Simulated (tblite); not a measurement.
```xyz
9
charge 0, multiplicity 1
C    -1.8800   -0.3142   -0.0245
C    -0.4608   -0.0789   -0.0072
C     0.7311    0.1228    0.0064
B     2.2112    0.3679    0.0241
Cl    3.3021   -0.9050    0.4347
Cl    2.8467    1.9243   -0.3653
H    -2.1004   -1.3196    0.3317
H    -2.3798    0.4118    0.6159
H    -2.2565   -0.2031   -1.0409
```

What structure does this define?

Formula C3H3BCl2. As SMILES it reads `CC#CB(Cl)Cl`. It has no ring. Among its groups: alkyne. Coordination: 1 C tetrahedral; 2 C linear; 1 B trigonal planar.

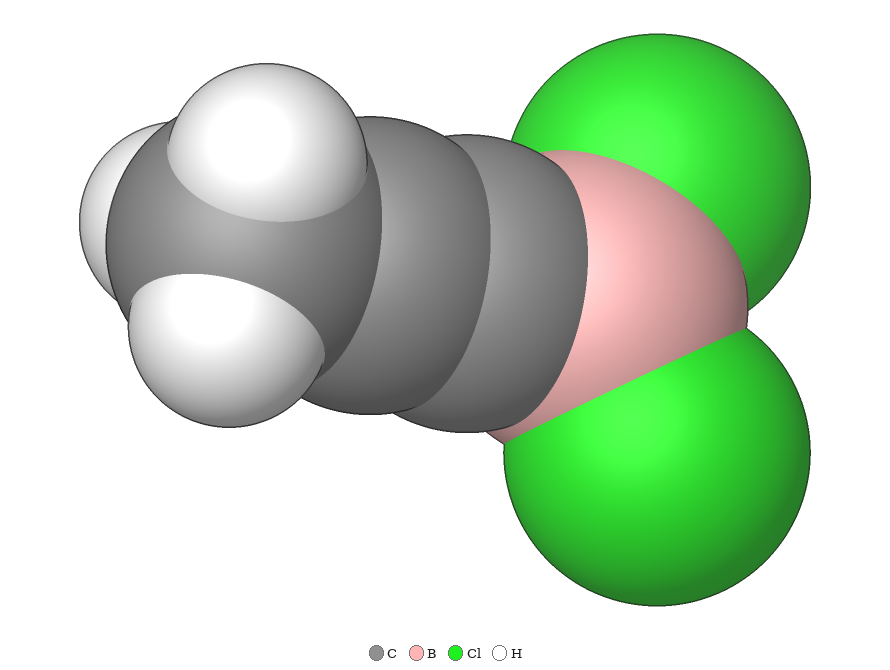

The picture comes from a calculation with tblite.
